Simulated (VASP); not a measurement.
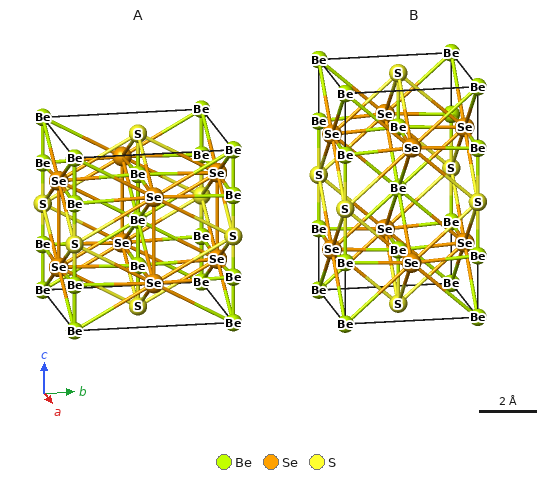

Two geometries of crystalline Be3Se2S (a generated structure, set up in I4/mmm), drawn at one scale. One is the start of a relaxation, the other its converged end. The picture is a ball-and-stick view of the conventional cell (2 times the calculation's cell), seen slightly off an axis. Lengths and directions refer to the drawn axes.

Level of theory: Kohn-Sham DFT of a periodic cell, PBE, VASP PAW PBE potentials, recommended (VASP). Set-up: plane-wave cutoff 520 eV; k-point mesh 4 × 4 × 4; occupations gaussian; smearing width 0.15 eV; no spin polarisation.

Q: Which geometry has the lower energy?

A: Structure B is the relaxed one. The run lets cell and atoms move. The largest moves relative to the cell, 0.026 Å, are those of Be atoms. Se and S stay in place. The drawn cell changes as follows: a = b 5.778 → 4.825 Å (−16.5 %), c 6.376 → 8.509 Å (+33.5 %); the volume changes by −6.9 %. Near-neighbour distances that change, for instance: Se–Se 3.188 → 4.255 Å, Be–Be 1.682 → 2.271 Å, Be–S 1.506 → 1.984 Å, Be–Se 2.890 → 2.417 Å. Near contacts open: Be–Be (1.68 → 2.27 Å). The space group stays I4/mmm (No. 139). The energy falls by 1296 meV per atom in 8 geometry steps. Largest force component: 8.6 eV/Å at the start, 0.022 eV/Å at the end. The pressure goes from 24.52 to 0.03 GPa. It ran on 1 thread of AMD EPYC 9R14 (Zen 4), with other jobs on the host.

Time and hardware: the PBE cell relaxation behind this (6 atoms in its input) took 58 s of wall time on one MPI rank of AMD EPYC 9R14 (Zen 4). Launch command: `mpirun -np 1 vasp_std > vasp.out`. The machine was shared with other jobs.
